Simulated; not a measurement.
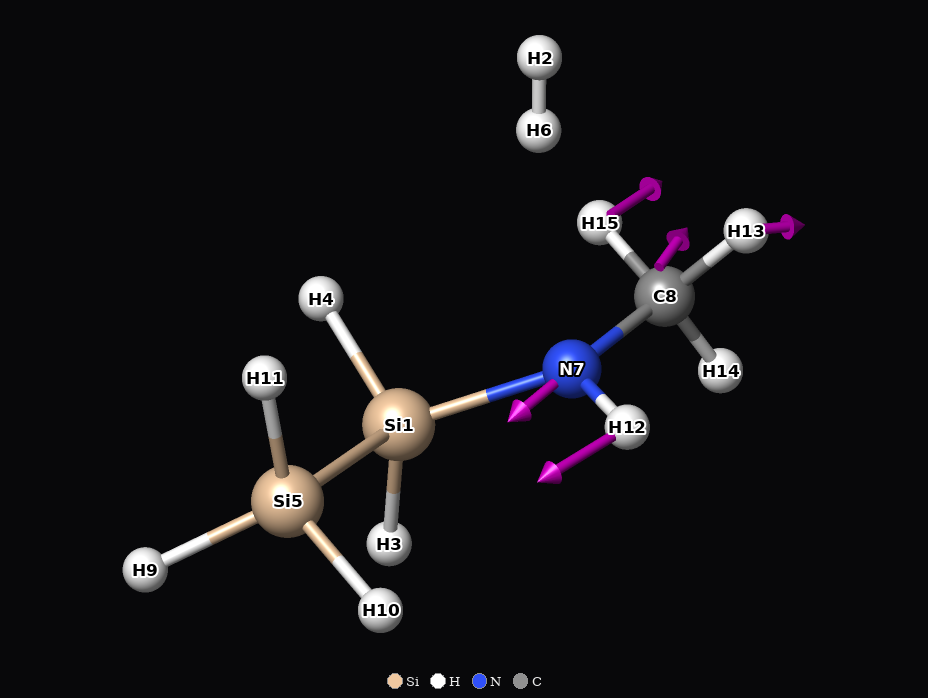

The arrows show one normal mode. Harmonic vibrations computed with RKS PBE0-D4/def2-TZVP at a stationary point of the same level.

What kind of motion is it?

Answer. Mostly C–N stretching.

Estimate its harmonic wavenumber.

Answer. 1147 cm⁻¹; it is mode 25 of 39 counted from the lowest.

Timing: the PBE0-D4/def2-TZVP vibrational analysis behind this (15 atoms in its input) took 1.9 min (wall time) on 8 threads of Arm Neoverse V1. The host was shared, and the program was a development build.
